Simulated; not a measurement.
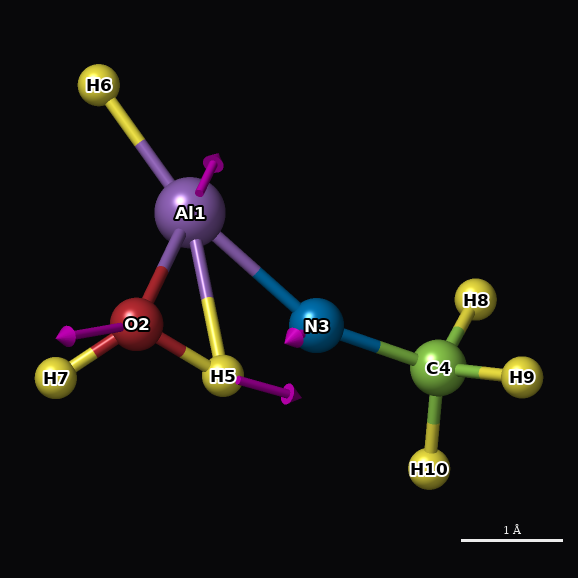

Arrows show the forces on the atoms, 0.7 Å of arrow for 1 eV/Å; forces under a tenth of the largest aren't drawn. Level of theory: PBE0-D4/def2-SVP.

> On which atom is the force largest, and how large is it?

On O2: 1.40 eV/Å.

List the force components in the frame of the picture (x right, y up, z towards the viewer), in eV/Å.

```json
{"atom": "Al1", "Fx": "0.27", "Fy": "0.57", "Fz": "−0.71"}
{"atom": "O2", "Fx": "−0.92", "Fy": "−0.16", "Fz": "1.03"}
{"atom": "N3", "Fx": "−0.25", "Fy": "−0.14", "Fz": "0.32"}
{"atom": "C4", "Fx": "0.00", "Fy": "0.00", "Fz": "0.02"}
{"atom": "H5", "Fx": "0.91", "Fy": "−0.25", "Fz": "−0.66"}
{"atom": "H6", "Fx": "0.00", "Fy": "−0.01", "Fz": "0.00"}
{"atom": "H7", "Fx": "0.00", "Fy": "−0.02", "Fz": "0.00"}
{"atom": "H8", "Fx": "−0.01", "Fy": "0.00", "Fz": "0.00"}
{"atom": "H9", "Fx": "0.01", "Fy": "0.00", "Fz": "0.00"}
{"atom": "H10", "Fx": "−0.01", "Fy": "0.00", "Fz": "0.00"}
```

Cost: the PBE0-D4/def2-SVP run behind this (10 atoms in its input) took 29 s of wall time on 4 threads of AMD EPYC 9R14. Launch command: `dft run in.yaml --threads 4 --pin off --events-out ev --progress --plain --max-ram 9574MiB`. The host was shared, so the time is rough. The program was a development build.
